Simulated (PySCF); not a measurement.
## Run report: GeHF3, geometry relaxation

GeHF3, SMILES [F][GeH]([F])[F], computed with PBE0-D3(BJ)/def2-SVP geometry optimisation, gas phase (PySCF 2.14.0).

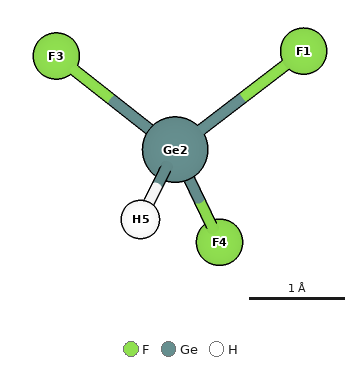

*The starting structure (ball-and-stick view, seen at a tilt; atoms are numbered from 1 in the order of the input). Sticks mark near contacts.*

Input file:
```
{"job": {"xc": "PBE0", "basis": "def2-SVP", "d3": "d3bj", "grid": 1, "shake": 0.01, "kind": "geom"}, "charge": 0, "multiplicity": 1}
F      1.577340     0.211590    -0.512000
Ge    -0.005830    -0.023710     0.111740
F     -0.911890     1.340640    -0.381080
F     -0.598510    -1.294650    -0.814420
H     -0.027540    -0.267840     1.557880
```

The first line tells a small driver script what to run in PySCF; the rest is the geometry in Å.

Run on 1 CPU thread, shared host.

Launch command:
```bash
OMP_NUM_THREADS=1 python <driver script> task.json out
```

What the program printed:
```
step   0  E = -2376.19156607  max force = 0.020131
step   1  E = -2376.19155048  max force = 0.022231
step   2  E = -2376.19348726  max force = 0.004873
step   3  E = -2376.19358810  max force = 0.000643
step   4  E = -2376.19359375  max force = 0.000184
optimisation converged
```

Trajectory as extended XYZ (Å, eV, eV/Å), 5 frames, from step=0 to step=4:
```
5
Properties=species:S:1:pos:R:3:forces:R:3 step=0 energy=-64659.46596
F     1.5773    0.2116   -0.5120   -0.0375   0.0837   0.1948
Ge   -0.0058   -0.0237    0.1117    0.6556   0.8976  -0.8446
F    -0.9119    1.3406   -0.3811   -0.0675   0.1274   0.1109
F    -0.5985   -1.2947   -0.8144   -0.5087  -0.9682  -0.4963
H    -0.0275   -0.2678    1.5579   -0.0419  -0.1405   1.0352
5
Properties=species:S:1:pos:R:3:forces:R:3 step=1 energy=-64659.46554
F     1.6326    0.4328   -0.5001   -0.0325  -0.1237  -0.1693
Ge    0.0586   -0.0161    0.0009   -0.6742  -0.7543  -0.0446
F    -0.9624    1.3213   -0.3585    0.1321  -0.2431  -0.0911
F    -0.5113   -1.3863   -0.9457    0.5566   1.1432   0.6237
H     0.0251   -0.3217    1.5046    0.0180  -0.0220  -0.3187
5
Properties=species:S:1:pos:R:3:forces:R:3 step=2 energy=-64659.51824
F     1.6191    0.4135   -0.5162    0.0341  -0.0361  -0.0498
Ge    0.0513   -0.0116    0.0220   -0.1810  -0.2122  -0.0632
F    -0.9661    1.3082   -0.3752   -0.0006  -0.0091  -0.0113
F    -0.4832   -1.3416   -0.9330    0.1402   0.2506   0.1300
H     0.0215   -0.3387    1.5037    0.0073   0.0068  -0.0057
5
Properties=species:S:1:pos:R:3:forces:R:3 step=3 energy=-64659.52098
F     1.6164    0.4024   -0.5214    0.0102  -0.0107  -0.0017
Ge    0.0473   -0.0113    0.0265    0.0010   0.0190   0.0147
F    -0.9684    1.3074   -0.3780   -0.0052   0.0083   0.0110
F    -0.4727   -1.3295   -0.9333   -0.0049  -0.0331  -0.0305
H     0.0199   -0.3391    1.5074   -0.0011   0.0165   0.0066
5
Properties=species:S:1:pos:R:3:forces:R:3 step=4 energy=-64659.52114
F     1.6172    0.3988   -0.5213    0.0024  -0.0095  -0.0006
Ge    0.0468   -0.0117    0.0262    0.0022   0.0071   0.0021
F    -0.9676    1.3085   -0.3769   -0.0019   0.0019   0.0049
F    -0.4729   -1.3303   -0.9349   -0.0004  -0.0081  -0.0091
H     0.0191   -0.3354    1.5081   -0.0024   0.0085   0.0027
```

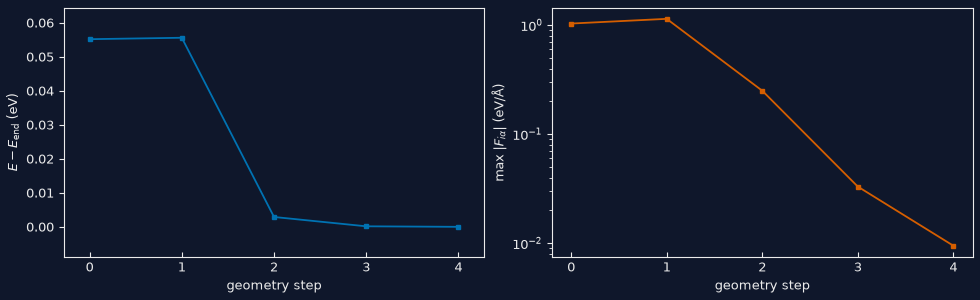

*Progress of the relaxation, step by step (steps are counted from 0).*

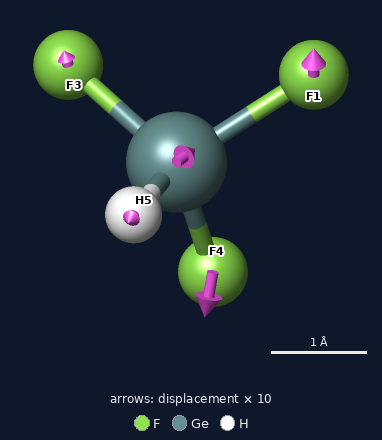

*The starting structure with the displacements as pink arrows, magnified 10 times (ball-and-stick view, seen at a tilt). The two geometries are laid on each other by the best rigid fit.*

The energy falls by 0.055 eV in 4 geometry steps. The largest force component goes from 1 to 0.0095 eV/Å. The atom that moves furthest after the best rigid fit is F4 (0.052 Å). Largest moves by element: F 0.052 Å, Ge 0.034 Å, H 0.018 Å. Distances before and after: Ge2–H5 1.467 → 1.517 Å, Ge2–F4 1.681 → 1.712 Å, F1–Ge2 1.718 → 1.713 Å. Among the angles that change: F1–Ge2–F4 103.2° → 106.5°, F4–Ge2–H5 114.3° → 112.2°. (Atoms are counted from 1 in the order of the input.)

Key numbers:

```csv
quantity,value
outcome,converged
total energy,−2376.193594 hartree
dipole moment,2.46 D
point group,C3v
wall time,11 s
peak memory,0.34 GiB
```

Hardware used: one thread of Arm Neoverse V1. The machine was shared with other jobs.
